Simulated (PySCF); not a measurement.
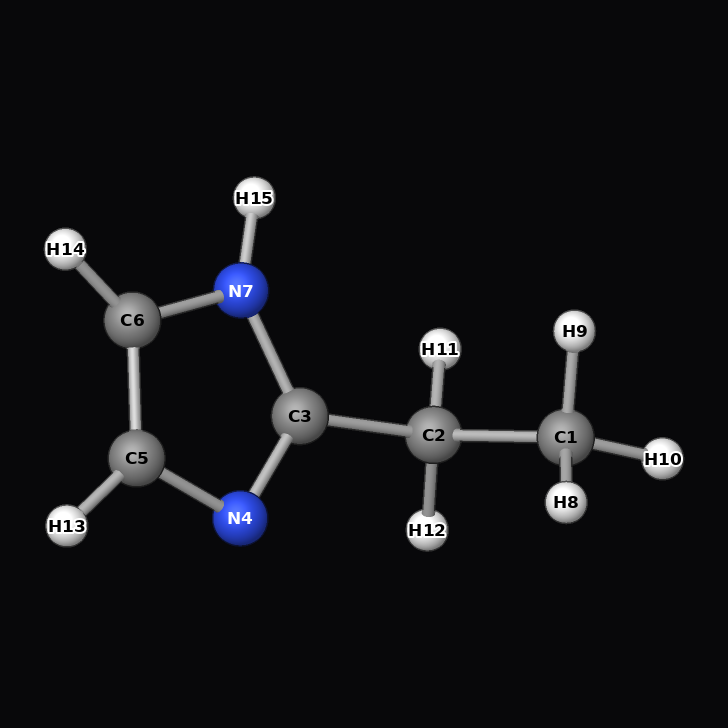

The questions are on isotropic NMR shieldings of the N atoms. Geometry: a distorted geometry made from a computed GFN2-xTB structure, not a minimum. Method: GIAO PBE0/pcSseg-1 NMR shielding, non-relativistic, gas phase (PySCF 2.14.0).

List the isotropic NMR shieldings of the N atoms.

| atom | σ (ppm) |
| --- | --- |
| N4 | −31.8 |
| N7 | 97.2 |

The PBE0/pcSseg-1 NMR shielding run behind this (15 atoms in its input) took 15 s (wall time) on one thread (processor not recorded).
